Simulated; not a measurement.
## C₆H₁₈N₄W: one change and its effect

System: C₆H₁₈N₄W (WN(NMe2)3), charge +1, multiplicity 2.
Method of run 1: UKS PBE0-D4/def2-TZVP.

The geometry comes from this level: PBE-D4/def2-SVP. Text and figures count atoms from 1; the logs count them from 0 in places.

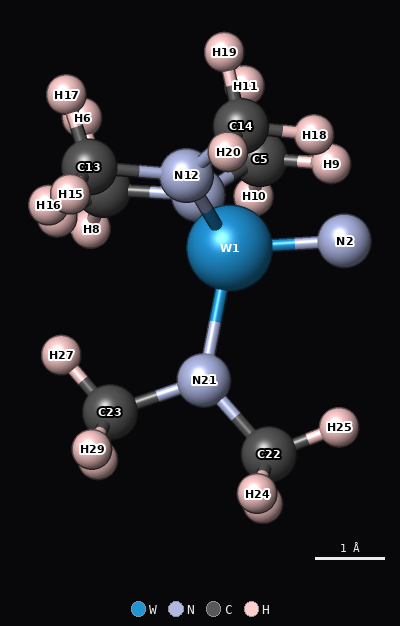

The structure as given in the input (ball-and-stick view, seen at an oblique angle; atoms are numbered from 1 in the order of the input). Sticks mark near contacts.

## Input file, run 1
```yaml
crystal:
  periodic: [false, false, false]
  atoms:
    - {symbol: W, position_ang: [-0.092303, 0.060163, 0.654751]}
    - {symbol: N, position_ang: [-0.321254, 0.209019, 2.321828]}
    - {symbol: N, position_ang: [1.876755, -0.047332, 0.436297]}
    - {symbol: C, position_ang: [2.449105, -0.178066, -0.893681]}
    - {symbol: C, position_ang: [2.892104, -0.013881, 1.476113]}
    - {symbol: H, position_ang: [3.129639, 0.673449, -1.135929]}
    - {symbol: H, position_ang: [1.662505, -0.199901, -1.678432]}
    - {symbol: H, position_ang: [3.043046, -1.117909, -0.998180]}
    - {symbol: H, position_ang: [2.418082, 0.088180, 2.468909]}
    - {symbol: H, position_ang: [3.507417, -0.945858, 1.470400]}
    - {symbol: H, position_ang: [3.594493, 0.841573, 1.327907]}
    - {symbol: N, position_ang: [-0.900520, 1.704159, -0.108014]}
    - {symbol: C, position_ang: [-0.890024, 1.912211, -1.546818]}
    - {symbol: C, position_ang: [-1.537941, 2.798503, 0.605512]}
    - {symbol: H, position_ang: [-1.923867, 2.007821, -1.957870]}
    - {symbol: H, position_ang: [-0.404657, 1.066590, -2.080034]}
    - {symbol: H, position_ang: [-0.334196, 2.839215, -1.827248]}
    - {symbol: H, position_ang: [-1.526978, 2.602805, 1.692848]}
    - {symbol: H, position_ang: [-1.013909, 3.765833, 0.413502]}
    - {symbol: H, position_ang: [-2.597592, 2.931326, 0.278855]}
    - {symbol: N, position_ang: [-1.048438, -1.610276, 0.172267]}
    - {symbol: C, position_ang: [-1.778274, -2.506256, 1.054309]}
    - {symbol: C, position_ang: [-1.063689, -2.059003, -1.210438]}
    - {symbol: H, position_ang: [-2.848188, -2.594363, 0.746564]}
    - {symbol: H, position_ang: [-1.741013, -2.132767, 2.093326]}
    - {symbol: H, position_ang: [-1.346300, -3.535759, 1.031338]}
    - {symbol: H, position_ang: [-0.500485, -1.366623, -1.873108]}
    - {symbol: H, position_ang: [-0.599955, -3.068749, -1.322464]}
    - {symbol: H, position_ang: [-2.103563, -2.124125, -1.612520]}
basis:
  gaussian: {orbitals: def2-TZVP, fitting: {mean_field: def2-universal-jkfit}}
total_charge: 1
magnetization: {spin_polarized: true, initial_magnetization: 1}
hamiltonian: {xc: pbe0, dispersion: d4}
scf: {omitted_lower_state_checks: [starts]}
output: {orbitals: {seedname: orbitals}}
```

Launched with:
```bash
dft run in.yaml --threads 2 --pin off --events-out ev --progress --plain --max-ram 20480MiB --backend cuda --devices 0, --max-vram 18GiB
```

Hardware: 2 CPU threads, shared host.

## Output (run 1)
```
Functional definition: PBE0
  parameter a = 0.25
  parameter kappa = 0.804
  parameter beta = 0.06672455060314922
  exchange = (1 - a)*pbe_x(kappa = kappa, mu = beta*pi^2/3) + a*exact_x
  correlation = pbe_c(beta = beta)
these checks for a lower state are left out or cut short: starts
1309 factors; integrals over basis functions are off by at most 4.3e-1 eV
mean field evaluation 1: about -14252.5593 eV, gradient 8.9e1 eV
mean field evaluation 2: about -14133.8441 eV, gradient 1.9e2 eV
mean field evaluation 4: about -14283.5230 eV, gradient 2.4e1 eV
mean field evaluation 8: about -14285.7287 eV, gradient 6.3e-1 eV
mean field evaluation 16: about -14285.7285 eV, gradient 8.4e-3 eV
mean field -14285.72849490 eV, -524.9908389729 hartree, gradient 7.0e-5 eV, S^2 0.809140; 0 other end points of the search recorded, 0 dependent functions left out
reference -14285.72854089 eV, -524.9908406633 hartree; 48, 47 occupied and 410, 411 virtual orbitals, 1309 factors
Total energy: -14286.42207186 eV, -525.0163274563 hartree
Checks for a lower state left out: starts
```

For run 2 the input was changed thus:
```diff
-total_charge: 1
+total_charge: -1
```

How does run 2 compare with run 1?

The total energies belong to different systems, so their difference says nothing on which is more stable or more accurate. The HOMO goes from −10.91 to 2.54 eV. The LUMO goes from −8.64 to 3.74 eV.

## Output (run 2)
```
Functional definition: PBE0
  parameter a = 0.25
  parameter kappa = 0.804
  parameter beta = 0.06672455060314922
  exchange = (1 - a)*pbe_x(kappa = kappa, mu = beta*pi^2/3) + a*exact_x
  correlation = pbe_c(beta = beta)
these checks for a lower state are left out or cut short: starts
1309 factors; integrals over basis functions are off by at most 4.3e-1 eV
mean field evaluation 1: about -14266.5364 eV, gradient 7.8e1 eV
mean field evaluation 2: about -14155.5829 eV, gradient 1.6e2 eV
mean field evaluation 4: about -14289.6986 eV, gradient 2.1e1 eV
mean field evaluation 8: about -14291.8450 eV, gradient 2.1e0 eV
mean field evaluation 16: about -14291.8704 eV, gradient 2.7e-2 eV
mean field evaluation 32: about -14291.8612 eV, gradient 1.3e0 eV
mean field -14291.87130412 eV, -525.2165830483 hartree, gradient 5.1e-6 eV, S^2 0.754493; 0 other end points of the search recorded, 0 dependent functions left out
reference -14291.87135535 eV, -525.2165849307 hartree; 49, 48 occupied and 409, 410 virtual orbitals, 1309 factors
Total energy: -14292.66004820 eV, -525.2455688585 hartree
Checks for a lower state left out: starts
```

## The two runs side by side

```csv
quantity,run 1,run 2
outcome,converged,converged
total energy (hartree),−525.016327,−525.245569
HOMO (eV),−10.91,2.54
LUMO (eV),−8.64,3.74
⟨S²⟩,0.809,0.754
basis functions,458,458
wall time (shared host),9.1 s,11 s
```

For run 2: The highest filled orbital lies above zero: either the extra electron isn't bound at this level, or the self-interaction error of the functional lifts the level.

Hardware for the timed runs behind this: one NVIDIA H100 GPU, with 2 threads of AMD EPYC 7R13. The machines and some GPUs were shared with other jobs. The program was a development build.
